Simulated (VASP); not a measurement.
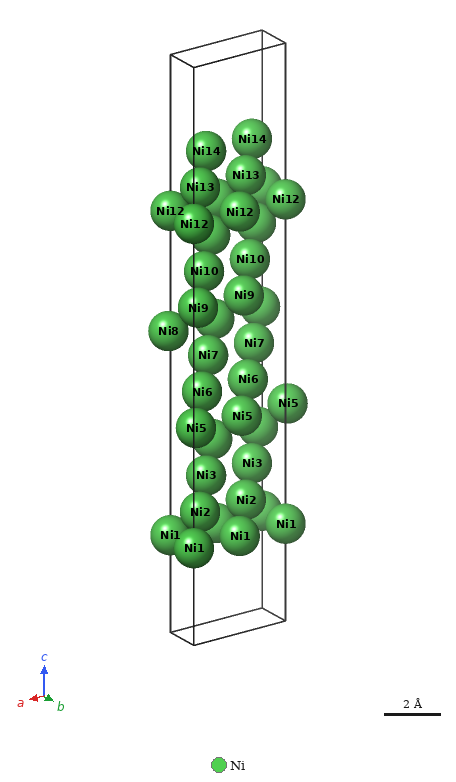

Fig. 1: The input geometry (spheres-only view of the 2 × 1 repeat of the cell, with the vacuum cut short, seen slightly off an axis; atoms are numbered from 1 in the order of the input). An atom can appear more than once, as a periodic image.

## Workfunction calculation, with input and output: Ni (part 1 of 4)

- system: Ni (slab, 14 atoms in the cell)
- method: Kohn-Sham DFT of a periodic cell, PBEsol, VASP PAW PBE potentials, recommended, spin-polarised (VASP 6.6.1)

## OSZICAR
```
N       E                     dE             d eps       ncg     rms          rms(c)
DAV:   1     0.114536265401E+04    0.11454E+04   -0.61549E+04 20528   0.206E+03
DAV:   2     0.263849216142E+02   -0.11190E+04   -0.10709E+04 20520   0.424E+02
DAV:   3    -0.943249570770E+02   -0.12071E+03   -0.10555E+03 20708   0.177E+02
DAV:   4    -0.982547044773E+02   -0.39297E+01   -0.38695E+01 22212   0.357E+01
DAV:   5    -0.983146573981E+02   -0.59953E-01   -0.59932E-01 26280   0.342E+00    0.387E+01
DAV:   6    -0.110975602869E+03   -0.12661E+02   -0.16519E+02 22838   0.186E+02    0.609E+01
DAV:   7    -0.117907651702E+03   -0.69320E+01   -0.15727E+02 24218   0.186E+02    0.598E+01
DAV:   8    -0.102678718901E+03    0.15229E+02   -0.58512E+01 28572   0.108E+02    0.592E+01
DAV:   9    -0.898185981521E+02    0.12860E+02   -0.59725E+01 25180   0.802E+01    0.334E+01
DAV:  10    -0.857388315077E+02    0.40798E+01   -0.24216E+01 24298   0.852E+01    0.331E+01
DAV:  11    -0.875556772532E+02   -0.18168E+01   -0.24600E+01 23934   0.606E+01    0.418E+01
DAV:  12    -0.826667646697E+02    0.48889E+01   -0.14658E+01 22138   0.461E+01    0.183E+01
DAV:  13    -0.823984210020E+02    0.26834E+00   -0.60045E+00 26092   0.335E+01    0.157E+01
DAV:  14    -0.832547751109E+02   -0.85635E+00   -0.36386E+00 23162   0.321E+01    0.214E+01
DAV:  15    -0.825773629126E+02    0.67741E+00   -0.20948E+00 22396   0.198E+01    0.143E+01
DAV:  16    -0.824860187332E+02    0.91344E-01   -0.81061E-01 22458   0.161E+01    0.132E+01
DAV:  17    -0.820706783872E+02    0.41534E+00   -0.95976E-01 23140   0.151E+01    0.701E+00
DAV:  18    -0.821798352125E+02   -0.10916E+00   -0.25249E-01 27178   0.442E+00    0.810E+00
DAV:  19    -0.821087665632E+02    0.71069E-01   -0.40045E-01 23224   0.965E+00    0.577E+00
DAV:  20    -0.820764984728E+02    0.32268E-01   -0.14358E-01 29578   0.532E+00    0.511E+00
DAV:  21    -0.820601148354E+02    0.16384E-01   -0.66361E-02 23628   0.385E+00    0.433E+00
DAV:  22    -0.820174672686E+02    0.42648E-01   -0.82743E-02 22562   0.397E+00    0.197E+00
DAV:  23    -0.820187577343E+02   -0.12905E-02   -0.11327E-02 21572   0.681E-01    0.175E+00
DAV:  24    -0.820194764916E+02   -0.71876E-03   -0.14055E-03 23414   0.611E-01    0.143E+00
DAV:  25    -0.820212306035E+02   -0.17541E-02   -0.41631E-03 25972   0.108E+00    0.995E-01
DAV:  26    -0.820212886744E+02   -0.58071E-04   -0.56540E-03 22124   0.683E-01    0.665E-01
DAV:  27    -0.820218472013E+02   -0.55853E-03   -0.12956E-03 22508   0.410E-01    0.453E-01
DAV:  28    -0.820170994588E+02    0.47477E-02   -0.88313E-03 20968   0.434E-01    0.645E-01
DAV:  29    -0.820128125981E+02    0.42869E-02   -0.21318E-03 21232   0.392E-01    0.305E-01
DAV:  30    -0.820141495125E+02   -0.13369E-02   -0.70948E-04 21444   0.268E-01    0.387E-01
DAV:  31    -0.820177116354E+02   -0.35621E-02   -0.55756E-04 21016   0.186E-01    0.251E-01
DAV:  32    -0.820207311485E+02   -0.30195E-02   -0.37321E-04 24816   0.138E-01    0.128E-01
DAV:  33    -0.820219634654E+02   -0.12323E-02   -0.14517E-04 24734   0.979E-02    0.656E-02
DAV:  34    -0.820226822339E+02   -0.71877E-03   -0.11162E-04 22984   0.102E-01    0.478E-02
DAV:  35    -0.820231551902E+02   -0.47296E-03   -0.81247E-05 21236   0.398E-02    0.572E-02
DAV:  36    -0.820233681701E+02   -0.21298E-03   -0.37375E-05 20900   0.451E-02    0.284E-02
DAV:  37    -0.820234681294E+02   -0.99959E-04   -0.21453E-05 20096   0.266E-02    0.263E-02
DAV:  38    -0.820234802882E+02   -0.12159E-04   -0.24150E-06 14542   0.168E-02    0.191E-02
DAV:  39    -0.820234840396E+02   -0.37513E-05   -0.14991E-06 13120   0.175E-02    0.845E-03
DAV:  40    -0.820234860986E+02   -0.20590E-05   -0.11458E-06 13820   0.900E-03    0.660E-03
DAV:  41    -0.820234868018E+02   -0.70319E-06   -0.58370E-07 12416   0.713E-03
   1 F= -.82023487E+02 E0= -.82024492E+02  d E =0.301490E-02  mag=     9.0053
```

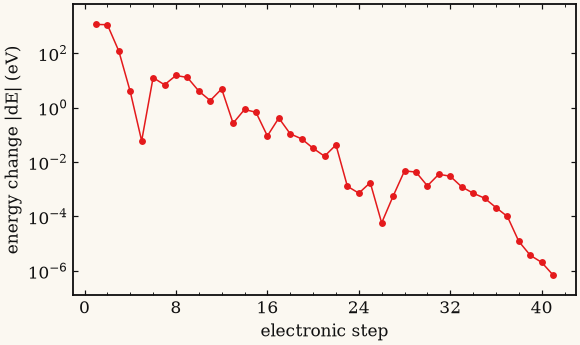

Fig. 2: Convergence of the self-consistent field: energy change |dE| against the electronic step. It takes 41 electronic steps. The density is held fixed in the first few steps, and dE rises again when its update begins.

## Parts of OUTCAR
```
PREC = Accurate
   ENCUT = 520
   EDIFF = 1E-6
   ISMEAR = 1
   LREAL = F
   LASPH = T
   NELM = 120
   ISIF = 2
   ISPIN = 2
   LORBIT = 11
   GGA = PS

 ion  position               nearest neighbor table
   1  0.000  0.000  0.184-   3 2.49   3 2.49   2 2.49   2 2.49   2 2.49
   2  0.727  0.727  0.232-   3 2.49   3 2.49   1 2.49   1 2.49   1 2.49   3 2.49   4 2.49   4 2.49

   3  0.455  0.455  0.281-   1 2.49   1 2.49   2 2.49   2 2.49   2 2.49   4 2.49   4 2.49   4 2.49
                             5 2.49   5 2.49
   4  0.182  0.182  0.330-   6 2.49   6 2.49   3 2.49   5 2.49   2 2.49   2 2.49   3 2.49   5 2.49
                             3 2.49   5 2.49
   5  0.909  0.909  0.378-   6 2.49   7 2.49   7 2.49   6 2.49   6 2.49   4 2.49   4 2.49   4 2.49
                             3 2.49   3 2.49
   6  0.636  0.636  0.427-   4 2.49   4 2.49   5 2.49   5 2.49   5 2.49   7 2.49   7 2.49   7 2.49
                             8 2.49   8 2.49
   7  0.364  0.364  0.476-   5 2.49   5 2.49   6 2.49   6 2.49   8 2.49   8 2.49   8 2.49   6 2.49
                             9 2.49   9 2.49
   8  0.091  0.091  0.524-  10 2.49  10 2.49   9 2.49   7 2.49   7 2.49   9 2.49   7 2.49   9 2.49
                             6 2.49   6 2.49
   9  0.818  0.818  0.573-  10 2.49  11 2.49  11 2.49  10 2.49  10 2.49   8 2.49   8 2.49   8 2.49
                             7 2.49   7 2.49
  10  0.545  0.545  0.622-   8 2.49   8 2.49   9 2.49   9 2.49   9 2.49  11 2.49  11 2.49  11 2.49
                            12 2.49  12 2.49
  11  0.273  0.273  0.670-   9 2.49   9 2.49  10 2.49  10 2.49  13 2.49  13 2.49  12 2.49  12 2.49
                            12 2.49  10 2.49
  12  0.000  0.000  0.719-  14 2.49  14 2.49  13 2.49  13 2.49  13 2.49  11 2.49  11 2.49  11 2.49
                            10 2.49  10 2.49
  13  0.727  0.727  0.768-  14 2.49  14 2.49  12 2.49  12 2.49  12 2.49  14 2.49  11 2.49  11 2.49

  14  0.455  0.455  0.816-  12 2.49  12 2.49  13 2.49  13 2.49  13 2.49

  LATTYP: Found a base centered orthorhombic cell.
 ALAT       =     2.4890158694
 B/A-ratio  =     3.3166247907
 C/A-ratio  =     8.7573403586

  Lattice vectors:

 A1 = (  -3.5925849560,  -2.3830512650,   0.0000000000)
 A2 = (   4.3111019470,   0.0000000000,   0.0000000000)
 A3 = (   0.0000000000,   0.0000000000,  21.7971591261)

Analysis of symmetry for initial positions (statically):
=====================================================================
 Subroutine PRICEL returns:
 Original cell was already a primitive cell.

 Routine SETGRP: Setting up the symmetry group for a
 base centered orthorhombic supercell.

 Subroutine GETGRP returns: Found  4 space group operations
 (whereof  2 operations were pure point group operations)
 out of a pool of  8 trial point group operations.

The static configuration has the point symmetry C_1h.
 The point group associated with its full space group is C_2h.

Analysis of symmetry for dynamics (positions and initial velocities):
=====================================================================
 Subroutine PRICEL returns:
 Original cell was already a primitive cell.

 Routine SETGRP: Setting up the symmetry group for a
 base centered orthorhombic supercell.

 Subroutine GETGRP returns: Found  4 space group operations
 (whereof  2 operations were pure point group operations)
 out of a pool of  8 trial point group operations.

The dynamic configuration has the point symmetry C_1h.
 The point group associated with its full space group is C_2h.

Analysis of structural, dynamic, and magnetic symmetry:
=====================================================================
 Subroutine PRICEL returns:
 Original cell was already a primitive cell.

 Routine SETGRP: Setting up the symmetry group for a
 base centered orthorhombic supercell.

 Subroutine GETGRP returns: Found  4 space group operations
 (whereof  2 operations were pure point group operations)
 out of a pool of  8 trial point group operations.

The overall configuration has the point symmetry C_1h.
 The point group associated with its full space group is C_2h.

 Subroutine INISYM returns: Found  4 space group operations
 (whereof  2 operations are pure point group operations),
 and found     1 'primitive' translations

----------------------------------------------------------------------------------------

                                     Primitive cell

  volume of cell :     223.9348

  direct lattice vectors                    reciprocal lattice vectors
     4.311101947  0.000000000  0.000000000     0.231959256 -0.349691736  0.000000000
     3.592584956  2.383051265  0.000000000     0.000000000  0.419630083  0.000000000
     0.000000000  0.000000000 21.797159126     0.000000000  0.000000000  0.045877538

  length of vectors
     4.311101947  4.311101947 21.797159126     0.419630083  0.419630083  0.045877538

  position of ions in fractional coordinates (direct lattice)
     0.000000000  0.000000000  0.183510153
     0.727272727  0.727272727  0.232200898
     0.454545455  0.454545454  0.280891644
     0.181818182  0.181818182  0.329582390
     0.909090909  0.909090909  0.378273136
     0.636363636  0.636363636  0.426963881
     0.363636364  0.363636364  0.475654627
     0.090909091  0.090909091  0.524345373
     0.818181818  0.818181818  0.573036119
     0.545454546  0.545454546  0.621726864
     0.272727273  0.272727273  0.670417610
     0.000000000  0.000000000  0.719108356
     0.727272727  0.727272727  0.767799102
     0.454545455  0.454545454  0.816489847

  ion indices of the primitive-cell ions
   primitive index   ion index
                 1           1
                 2           2
                 3           3
                 4           4
                 5           5
                 6           6
                 7           7
                 8           8
                 9           9
                10          10
                11          11
                12          12
                13          13
                14          14

----------------------------------------------------------------------------------------

 KPOINTS: regular mesh

Automatic generation of k-mesh.
 Grid dimensions read from file:
 generate k-points for:   14   14    1

 Generating k-lattice:

  Cartesian coordinates                     Fractional coordinates (reciprocal lattice)
     0.016568518 -0.024977981  0.000000000     0.071428571  0.000000000  0.000000000
     0.000000000  0.029973577  0.000000000     0.000000000  0.071428571  0.000000000
     0.000000000  0.000000000  0.045877538     0.000000000  0.000000000  1.000000000

  Length of vectors
     0.029973577  0.029973577  0.045877538

  Shift w.r.t. Gamma in fractional coordinates (k-lattice)
     0.000000000  0.000000000  0.000000000

 Subroutine IBZKPT returns following result:
 ===========================================

 Found     57 irreducible k-points:

 Following reciprocal coordinates:
            Coordinates               Weight
  0.000000  0.000000  0.000000      1.000000
  0.071429 -0.000000  0.000000      4.000000
  0.142857  0.000000  0.000000      4.000000
  0.214286  0.000000  0.000000      4.000000
  0.285714  0.000000  0.000000      4.000000
  0.357143 -0.000000  0.000000      4.000000
  0.428571  0.000000  0.000000      4.000000
  0.500000  0.000000  0.000000      2.000000
  0.071429  0.071429  0.000000      2.000000
  0.142857  0.071429  0.000000      4.000000
  0.214286  0.071429  0.000000      4.000000
  0.285714  0.071429  0.000000      4.000000
  0.357143  0.071429  0.000000      4.000000
  0.428571  0.071429  0.000000      4.000000
  0.500000  0.071429  0.000000      4.000000
 -0.428571  0.071429  0.000000      4.000000
 -0.357143  0.071429  0.000000      4.000000
 -0.285714  0.071429  0.000000      4.000000
 -0.214286  0.071429  0.000000      4.000000
 -0.142857  0.071429  0.000000      4.000000
 -0.071429  0.071429  0.000000      2.000000
  0.142857  0.142857  0.000000      2.000000
  0.214286  0.142857  0.000000      4.000000
  0.285714  0.142857  0.000000      4.000000
 [... further k-points ...]
   k-points           NKPTS =     57   k-points in BZ     NKDIM =     57   number of bands    NBANDS=     90
   number of dos      NEDOS =    301   number of ions     NIONS =     14
   total plane-waves  NPLWV = 165888
   dimension x,y,z NGX =    32 NGY =   32 NGZ =  162
   dimension x,y,z NGXF=    64 NGYF=   64 NGZF=  324
   ions per type =              14
   NGX,Y,Z   is equivalent  to a cutoff of  12.34, 12.34, 12.36 a.u.
   NGXF,Y,Z  is equivalent  to a cutoff of  24.68, 24.68, 24.71 a.u.
 SYSTEM =  unknown system
   PREC   = accura    normal or accurate (medium, high low for compatibility)
   ISTART =      0    job   : 0-new  1-cont  2-samecut
   ICHARG =      2    charge: 1-file 2-atom 10-const
   ISPIN  =      2    spin polarized calculation?
   LNONCOLLINEAR =      F non collinear calculations
   LSORBIT =      F    spin-orbit coupling
   LASPH  =      T    aspherical Exc in radial PAW
   ENCUT  =  520.0 eV  38.22 Ry    6.18 a.u.   8.02  8.02 40.53*2*pi/ulx,y,z
   NELM   =    120;   NELMIN=  2; NELMDL= -5     # of ELM steps
   EDIFF  = 0.1E-05   stopping-criterion for ELM
   LREAL  =      F    real-space projection
   EDIFFG = 0.1E-04   stopping-criterion for IOM
   NSW    =      0    number of steps for IOM
   IBRION =     -1    ionic relax: 0-MD 1-quasi-New 2-CG
   NFREE  =      0    steps in history (QN), initial steepest desc. (CG)
   ISIF   =      2    stress and relaxation
   ISYM   =      2    0-nonsym 1-usesym 2-fastsym
   POTIM  = 0.5000    time-step for ionic-motion
   TEBEG  =    0.0;   TEEND  =   0.0 temperature during run
   PSTRESS=    0.0 pullay stress
   NELECT =     140.0000    total number of electrons
   NUPDOWN=      -1.0000    fix difference up-down
   EMIN   =  10.00;   EMAX   =-10.00  energy-range for DOS
   EFERMI =   0.00;   METHOD = LEGACY
   ISMEAR =     1;   SIGMA  =   0.10  broadening in eV -4-tet -1-fermi 0-gaus
   EFERMI_NEDOS =   21; number of points for ismear=-14 and -15
   IALGO  =     38    algorithm
   IMIX   =      4    mixing-type and parameters
     AMIX     =   0.40;   BMIX     =  1.00
     AMIX_MAG =   1.60;   BMIX_MAG =  1.00
  volume/ion in A,a.u.               =      16.00       107.94
  Fermi-wavevector in a.u.,A,eV,Ry     =   1.399835  2.645305 26.661150  1.959539
  Thomas-Fermi vector in A             =   2.522856
   LORBIT       =     11    0 simple, 1 ext, 2 COOP (PROOUT), +10 PAW based schemes
   GGA     = PS    functional components
   LHFCALC =     F    Hartree Fock is set to
   AEXX    =    0.0000 exact exchange contribution
   IVDW    =     0    specifies the selected vdW correction
   LEPSILON=     F    determine dielectric tensor
   LRPA    =     F    only Hartree local field effects (RPA)
 spin polarized calculation
 Methfessel and Paxton  Order N= 1 SIGMA  =   0.10
  energy-cutoff  :      520.00
  volume of cell :      223.93
 maximum number of plane-waves:      6090
   NGX = 15   NGY = 15   NGZ = 81

 dipolmoment           0.000000      0.000000     -0.000000 electrons x Angstroem

 number of electron     140.0000019 magnetization      10.0123682

 number of electron     140.0000020 magnetization       9.0053205

 dipolmoment           0.000000      0.000000      0.000003 electrons x Angstroem

 Free energy of the ion-electron system (eV)
  ---------------------------------------------------
  ext. energy  EPLUGINS =         0.00000000
  ---------------------------------------------------
  free energy    TOTEN  =       -82.02348680 eV

  energy without entropy =      -82.02650170  energy(sigma->0) =      -82.02449177

 E-fermi :   4.8040     XC(G=0): -10.0350     alpha+bet :-11.1979

 val. band max:        4.8038204421   @ k =   0.0714   0.0714   0.0000
 cond. band min:       4.8045080799   @ k =  -0.3571   0.2857   0.0000
 fundamental gap:      0.0006876378
 Fermi energy:         4.8039792637

 spin component 1

 k-point     1 :       0.0000    0.0000    0.0000
  band No.  band energies     occupation
      1      -4.0789      1.00000
      2      -3.5776      1.00000
      3      -2.7947      1.00000
      4      -1.8159      1.00000
      5      -0.7699      1.00000
      6       0.0482      1.00000
      7       0.1287      1.00000
      8       0.3588      1.00000
      9       0.6531      1.00000
     10       0.7721      1.00000
     11       0.9131      1.00000
     12       1.0669      1.00000
     13       1.1526      1.00000
     14       1.2266      1.00000
     15       1.3447      1.00000
     16       1.3494      1.00000
     17       1.4971      1.00000
     18       1.5103      1.00000
     19       1.7105      1.00000
     20       1.7123      1.00000
     21       1.9310      1.00000
     22       1.9521      1.00000
     23       2.1198      1.00000
     24       2.1387      1.00000
     25       2.2736      1.00000
     26       2.2748      1.00000
     27       2.2985      1.00000
     28       2.3095      1.00000
     29       2.3668      1.00000
     30       2.3940      1.00000
     31       2.4138      1.00000
     32       2.4155      1.00000
     33       2.4167      1.00000
     34       2.4519      1.00000
     35       2.4591      1.00000
     36       2.5446      1.00000
     37       2.5448      1.00000
     38       2.5683      1.00000
     39       2.5782      1.00000
     40       2.6260      1.00000
     41       2.6470      1.00000
     42       2.7043      1.00000
     43       2.7317      1.00000
     44       2.7876      1.00000
     45       2.8712      1.00000
     46       2.9209      1.00000
     47       2.9666      1.00000
     48       3.0263      1.00000
     49       3.1559      1.00000
     50       3.2505      1.00000
     51       3.2806      1.00000
     52       3.3007      1.00000
     53       3.3590      1.00000
     54       3.3908      1.00000
     55       3.4243      1.00000
     56       3.4611      1.00000
     57       3.5416      1.00000
     58       3.5570      1.00000
     59       3.6037      1.00000
     60       3.6081      1.00000
     61       3.6269      1.00000
     62       3.6428      1.00000
     63       3.7201      1.00000
     64       3.8525      1.00000
     65       3.9642      1.00000
     66       3.9739      1.00000
     67       4.0302      1.00000
     68       4.0322      1.00000
     69       4.1012      1.00000
     70       4.1068      1.00000
     71       4.1575      1.00000
     72       4.1820      1.00000
     73       4.1967      1.00000
     74       4.2059      1.00000
     75       4.2485      1.00000
     76       4.2518      1.00000
     77       4.9889     -0.01263
     78       5.1156     -0.00005
     79       6.1169     -0.00000
     80       6.2557     -0.00000
     81       7.2279      0.00000
     82       7.5663      0.00000
```

The VASP run behind this needed 3 h (wall time) on one MPI rank of AMD EPYC 7R13 (Zen 3). Launch command: `mpirun -np 1 vasp_std > vasp.out`. The host was shared, so the time is rough.
